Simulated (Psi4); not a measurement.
## C$_{2}$H$_{5}$F: property calculation

The run: property calculation of C$_{2}$H$_{5}$F, SMILES CCF. Method and program: LDA0/may-cc-pVTZ, RKS (Psi4 1.11).

The geometry comes from this level: PBE0-D4/def2-TZVP.

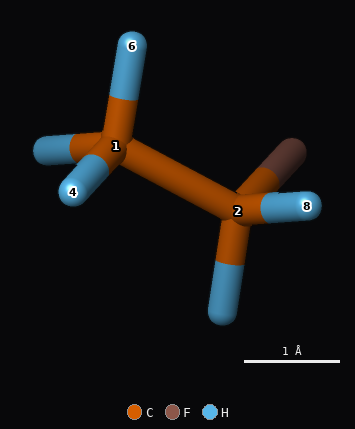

The structure (stick view, seen at a tilt; atoms are numbered from 1 in the order of the input). Bond lengths as drawn: C–C 1.50 Å, C–F 1.39 Å and C–H 1.09 Å.

Results in brief

| quantity | value |
| --- | --- |
| outcome | converged |
| total energy | −177.827439 hartree |
| basis functions | 172 |
| HOMO | −9.20 eV |
| LUMO | 0.43 eV |
| dipole moment | 1.98 D |
| hardware | 1 thread of Intel Xeon (Granite Rapids), 64 GiB of memory available, shared host |
| wall time | 7.2 s |
| peak memory | 0.47 GiB |

Input file (job.py)
```python
import psi4

psi4.set_memory(1600000000)
psi4.set_num_threads(1)
psi4.core.set_output_file('output.dat', False)

molecule = psi4.geometry("""
0 1
C
C 1 1.503643
F 2 1.386054 1 110.09735
H 1 1.092988 2 109.86921 3 -179.99878
H 1 1.091561 4 108.36245 2 121.1445
H 1 1.091487 5 108.63345 4 -117.53214
H 2 1.094319 3 107.38351 1 121.66408
H 2 1.094351 7 108.64763 3 -115.84888
""")

psi4.set_options(dict(basis='may-cc-pVTZ', scf_type='disk_df'))

energy_value, wavefunction = psi4.energy('lda0', molecule=molecule, return_wfn=True)
psi4.oeprop(wavefunction, 'MAYER_INDICES', 'MULLIKEN_CHARGES')
print('E =', round(energy_value, 9))
```

Command:
```bash
python job.py
```

What the program printed
```
=> Loading Basis Set <=

    Name: MAY-CC-PVTZ
    Role: ORBITAL
    Keyword: BASIS

         ---------------------------------------------------------
                                   SCF
                              RKS Reference
                        1 Threads,   1525 MiB Core
         ---------------------------------------------------------

  ==> Geometry <==

    Molecular point group: c1
    Full point group: C1

    Geometry (in Angstrom), charge = 0, multiplicity = 1:

       Center              X                  Y                   Z               Mass
    ------------   -----------------  -----------------  -----------------  -----------------
         C           -0.000000530213     0.493654220197    -1.214598198599    12.000000000000
         C           -0.000000530213     0.493654220197     0.289044801401    12.000000000000
         F           -0.000000530213    -0.808003153791     0.765315492981    18.998403162730
         H            0.000021357377     1.521577635374    -1.586076623539     1.007825032230
         H           -0.886672387971    -0.011835118247    -1.601636907387     1.007825032230
         H            0.886516713039    -0.011904303057    -1.601692022046     1.007825032230
         H           -0.888878306018     0.989066783893     0.691533018835     1.007825032230
         H            0.889035244894     0.988964598172     0.691396800589     1.007825032230

  Running in c1 symmetry.

  Rotational constants: A =      1.22200  B =      0.31439  C =      0.27608 [cm^-1]
  Rotational constants: A =  36634.68018  B =   9425.25109  C =   8276.72408 [MHz]
  Nuclear repulsion =   79.415965941215816

  Charge       = 0
  Multiplicity = 1
  Electrons    = 26
  Nalpha       = 13
  Nbeta        = 13

  ==> Algorithm <==

  SCF Algorithm Type is DISK_DF.
  DIIS enabled.
  MOM disabled.
  Fractional occupation disabled.
  Guess Type is SAD.
  Energy threshold   = 1.00e-06
  Density threshold  = 1.00e-06
  Integral threshold = 1.00e-12

  ==> Primary Basis <==

  Basis Set: MAY-CC-PVTZ
    Blend: MAY-CC-PVTZ
    Number of shells: 66
    Number of basis functions: 172
    Number of Cartesian functions: 192
    Spherical Harmonics?: true
    Max angular momentum: 3

  ==> DFT Potential <==

   => LibXC <=

    Version 7.1.2

   => Composite Functional: LDA0 <=

    LDA0 Exchange-Correlation Functional

    Deriv               =              1
    GGA                 =          FALSE
    Meta                =          FALSE

    Exchange Hybrid     =           TRUE
    MP2 Hybrid          =          FALSE

   => Exchange Functionals <=

    0.7500   Slater exchange

   => Exact (HF) Exchange <=

    0.2500               HF

   => Correlation Functionals <=

   => LibXC Density Thresholds  <==

    XC_HYB_LDA_XC_LDA0:  1.00E-15

   => Molecular Quadrature <=

    Radial Scheme          =       TREUTLER
    Pruning Scheme         =           NONE
    Nuclear Scheme         =       TREUTLER

    Blocking Scheme        =         OCTREE
    BS radius alpha        =              1
    Pruning alpha          =              1
    Radial Points          =             75
    Spherical Points       =            302
    Total Points           =         174205
    Total Blocks           =           1353
    Max Points             =            256
    Max Functions          =            172
    Weights Tolerance      =       1.00E-15

   => Loading Basis Set <=

    Name: (MAY-CC-PVTZ AUX)
    Role: JKFIT
    Keyword: DF_BASIS_SCF

  ==> Integral Setup <==

  ==> DiskDFJK: Density-Fitted J/K Matrices <==

    J tasked:                  Yes
    K tasked:                  Yes
    wK tasked:                  No
    Integrals threads:           1
    Memory [MiB]:              952
    Algorithm:                Core
    Integral Cache:           NONE
    Schwarz Cutoff:          1E-12
    Fitting Condition:       1E-10

   => Auxiliary Basis Set <=

  Basis Set: (MAY-CC-PVTZ AUX)
    Blend: MAY-CC-PVTZ-JKFIT
    Number of shells: 134
    Number of basis functions: 414
    Number of Cartesian functions: 493
    Spherical Harmonics?: true
    Max angular momentum: 4

  Cached 100.0% of DFT collocation blocks in 0.187 [GiB].

  Minimum eigenvalue in the overlap matrix is 2.9897701478E-04.
  Reciprocal condition number of the overlap matrix is 3.1716287603E-05.
    Using symmetric orthogonalization.

  ==> Pre-Iterations <==

  SCF Guess: Superposition of Atomic Densities via on-the-fly atomic UHF (no occupation information).

   -------------------------
    Irrep   Nso     Nmo
   -------------------------
     A        172     172
   -------------------------
    Total     172     172
   -------------------------

  ==> Iterations <==

                           Total Energy        Delta E     RMS |[F,P]|

   @DF-RKS iter SAD:  -177.30361651716382   -1.77304e+02   0.00000e+00
   @DF-RKS iter   1:  -177.55396285477315   -2.50346e-01   4.38693e-03 ADIIS/DIIS
   @DF-RKS iter   2:  -177.47814271849569    7.58201e-02   4.71794e-03 ADIIS/DIIS
   @DF-RKS iter   3:  -177.82641551831915   -3.48273e-01   2.85480e-04 ADIIS/DIIS
   @DF-RKS iter   4:  -177.82722998919101   -8.14471e-04   1.55681e-04 ADIIS/DIIS
   @DF-RKS iter   5:  -177.82740909252524   -1.79103e-04   5.91695e-05 DIIS
   @DF-RKS iter   6:  -177.82743844573793   -2.93532e-05   7.45515e-06 DIIS
   @DF-RKS iter   7:  -177.82743906992880   -6.24191e-07   3.00935e-06 DIIS
   @DF-RKS iter   8:  -177.82743918473983   -1.14811e-07   3.91583e-07 DIIS
  Energy and wave function converged.

  ==> Post-Iterations <==

   Electrons on quadrature grid:
      Ntotal   =   26.0000060498 ; deviation = 6.050e-06

    Orbital Energies [Eh]
    ---------------------

    Doubly Occupied:

       1A    -24.623776     2A    -10.214653     3A    -10.140068
       4A     -1.206972     5A     -0.779660     6A     -0.641085
       7A     -0.511265     8A     -0.509092     9A     -0.466652
      10A     -0.406898    11A     -0.400625    12A     -0.350083
      13A     -0.337991

    Virtual:

      14A      0.015870    15A      0.027180    16A      0.040628
      17A      0.044009    18A      0.067809    19A      0.072935
      20A      0.078704    21A      0.129945    22A      0.134469
      23A      0.144617    24A      0.167883    25A      0.173215
      26A      0.188749    27A      0.206535    28A      0.229002
      29A      0.240182    30A      0.244567    31A      0.284308
      32A      0.325931    33A      0.343146    34A      0.356796
      35A      0.400828    36A      0.411652    37A      0.442021
      38A      0.470658    39A      0.480904    40A      0.493145
      41A      0.528302    42A      0.575233    43A      0.603839
      44A      0.611642    45A      0.624181    46A      0.679634
      47A      0.714428    48A      0.780679    49A      0.875472
      50A      0.879180    51A      0.958255    52A      0.995393
      53A      1.000730    54A      1.014522    55A      1.048594
      56A      1.055997    57A      1.097377    58A      1.100213
      59A      1.111387    60A      1.147620    61A      1.164141
      62A      1.172178    63A      1.224935    64A      1.270196
      65A      1.286126    66A      1.302877    67A      1.350628
      68A      1.392184    69A      1.413717    70A      1.487602
      71A      1.499724    72A      1.573334    73A      1.656786
      74A      1.851550    75A      2.034036    76A      2.067763
      77A      2.152013    78A      2.191824    79A      2.335913
      80A      2.357777    81A      2.366901    82A      2.431889
      83A      2.472916    84A      2.476496    85A      2.507720
      86A      2.598550    87A      2.605646    88A      2.647572
      89A      2.740740    90A      2.801114    91A      2.821307
      92A      2.862413    93A      2.884344    94A      2.961871
      95A      2.966426    96A      3.036079    97A      3.037054
      98A      3.047692    99A      3.093234   100A      3.119191
     101A      3.124676   102A      3.189922   103A      3.256238
     104A      3.264318   105A      3.280435   106A      3.324685
     107A      3.409610   108A      3.450964   109A      3.479300
     110A      3.497789   111A      3.528396   112A      3.580432
     113A      3.589474   114A      3.609917   115A      3.742274
     116A      3.746507   117A      3.809260   118A      3.820650
     119A      3.826745   120A      3.869857   121A      3.884216
     122A      3.923580   123A      4.032937   124A      4.049856
     125A      4.064247   126A      4.079633   127A      4.098659
     128A      4.148020   129A      4.150898   130A      4.264413
     131A      4.283129   132A      4.375105   133A      4.398977
     134A      4.453901   135A      4.576491   136A      4.727007
     137A      4.788275   138A      4.844272   139A      4.846642
     140A      4.848813   141A      4.863072   142A      4.939041
     143A      4.958554   144A      5.111125   145A      5.128610
     146A      5.251679   147A      5.265824   148A      5.315208
     149A      5.337145   150A      5.353600   151A      5.423899
     152A      5.470686   153A      5.515076   154A      5.897707
     155A      5.903368   156A      5.927305   157A      6.031337
     158A      6.935741   159A      6.941304   160A      7.058944
     161A      7.096991   162A      7.327660   163A      7.334644
     164A      7.418758   165A      8.443226   166A      8.455642
     167A      8.910155   168A      8.931357   169A      9.161423
     170A     11.582771   171A     12.599207   172A     13.620376

    Final Occupation by Irrep:
              A
    DOCC [    13 ]
    NA   [    13 ]
    NB   [    13 ]

  @DF-RKS Final Energy:  -177.82743918473983

   => Energetics <=

    Nuclear Repulsion Energy =             79.4159659412158163
    One-Electron Energy =                -402.1837177536191348
    Two-Electron Energy =                 161.2232759822872481
    DFT Exchange-Correlation Energy =     -16.2829633546237424
    Empirical Dispersion Energy =           0.0000000000000000
    VV10 Nonlocal Energy =                  0.0000000000000000
    Total Energy =                       -177.8274391847398306

Computation Completed

Properties will be evaluated at   0.000000,   0.000000,   0.000000 [a0]

Properties computed using the SCF density matrix

 Multipole Moments:

 ------------------------------------------------------------------------------------
     Multipole            Electronic (a.u.)      Nuclear  (a.u.)        Total (a.u.)
 ------------------------------------------------------------------------------------

 L = 1.  Multiply by 2.5417464519 to convert [e a0] to [Debye]
 Dipole X            :         -0.0000143            0.0000217            0.0000074
 Dipole Y            :         -3.3234375            4.0207549            0.6973174
 Dipole Z            :          3.5648847           -3.9154307           -0.3505459
 Magnitude           :                                                    0.7804704

 ------------------------------------------------------------------------------------

	total time  =          6 seconds =       0.10 minutes

Properties will be evaluated at   0.000000,   0.000000,   0.000000 [a0]
OEProp: No title given, name of density matrix used for the following properties is 'SCF density'
  Mulliken Charges: (a.u.)
   Center  Symbol    Alpha    Beta     Spin     Total
       1     C     3.18659  3.18659  0.00000 -0.37317
       2     C     3.02721  3.02721  0.00000 -0.05442
       3     F     4.61472  4.61472  0.00000 -0.22944
       4     H     0.43384  0.43384  0.00000  0.13232
       5     H     0.43207  0.43207  0.00000  0.13586
       6     H     0.43205  0.43205  0.00000  0.13589
       7     H     0.43675  0.43675  0.00000  0.12649
       8     H     0.43676  0.43676  0.00000  0.12647

   Total alpha = 13.00000, Total beta = 13.00000, Total charge =  0.00000

  Mayer Bond Indices:

  Irrep: 1 Size: 8 x 8

                 1                   2                   3                   4                   5

    1     0.00000000000000     1.01364233953082    -0.01974111630673     0.95412605540919     0.95957295131146
    2     1.01364233953082     0.00000000000000     0.90236821938344     0.01556626623577     0.01052557597469
    3    -0.01974111630673     0.90236821938344     0.00000000000000     0.00790226620074    -0.00013880929709
    4     0.95412605540919     0.01556626623577     0.00790226620074     0.00000000000000     0.00212344340661
    5     0.95957295131146     0.01052557597469    -0.00013880929709     0.00212344340661     0.00000000000000
    6     0.95956709866774     0.01052808645683    -0.00013932588866     0.00212317898815     0.00261442353028
    7     0.00054846741545     0.98134091479763    -0.01049685880116    -0.00095146662425    -0.00249164179241
    8     0.00054370517620     0.98134743690614    -0.01050027414895    -0.00095175465740     0.00593702349952

                 6                   7                   8

    1     0.95956709866774     0.00054846741545     0.00054370517620
    2     0.01052808645683     0.98134091479763     0.98134743690614
    3    -0.00013932588866    -0.01049685880116    -0.01050027414895
    4     0.00212317898815    -0.00095146662425    -0.00095175465740
    5     0.00261442353028    -0.00249164179241     0.00593702349952
    6     0.00000000000000     0.00593474584749    -0.00249236813724
    7     0.00593474584749     0.00000000000000    -0.00347627035036
    8    -0.00249236813724    -0.00347627035036     0.00000000000000

  Atomic Valences:

 #  #
 Irrep: 1
      1:    3.868259501204130
      2:    3.915318839285325
      3:    0.869254101141590
      4:    0.979937988958816
      5:    0.978142966633073
      6:    0.978135839464597
      7:    0.970407890492386
      8:    0.970407498287919
```

Standard output
```
E = -177.827439185
```

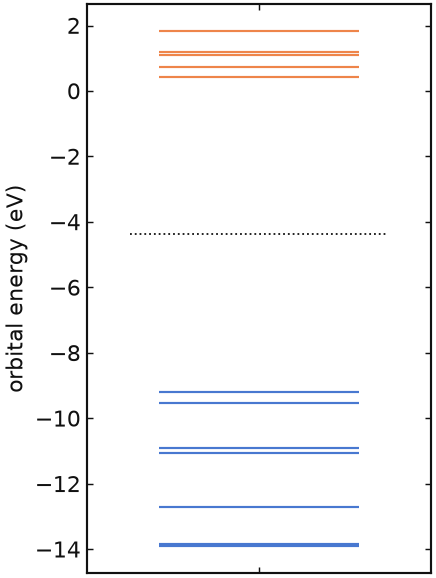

Orbital energies near the frontier; the dotted line parts filled from empty levels, and levels within 0.02 eV of each other stand side by side. Highest filled −9.20 eV, lowest empty 0.43 eV, 9.63 eV apart.

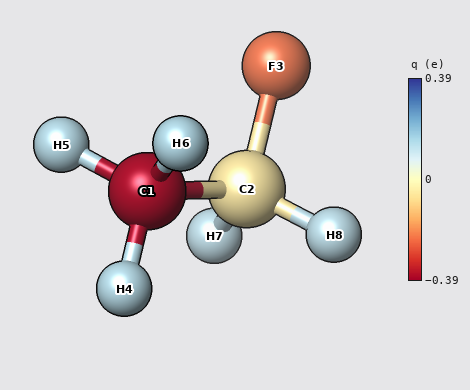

Mulliken charges, as the colour of each atom (ball-and-stick view, seen at a tilt; atoms are numbered from 1 in the order of the input). By element: C −0.37 to −0.05, F −0.23 and H +0.13 to +0.14 e.
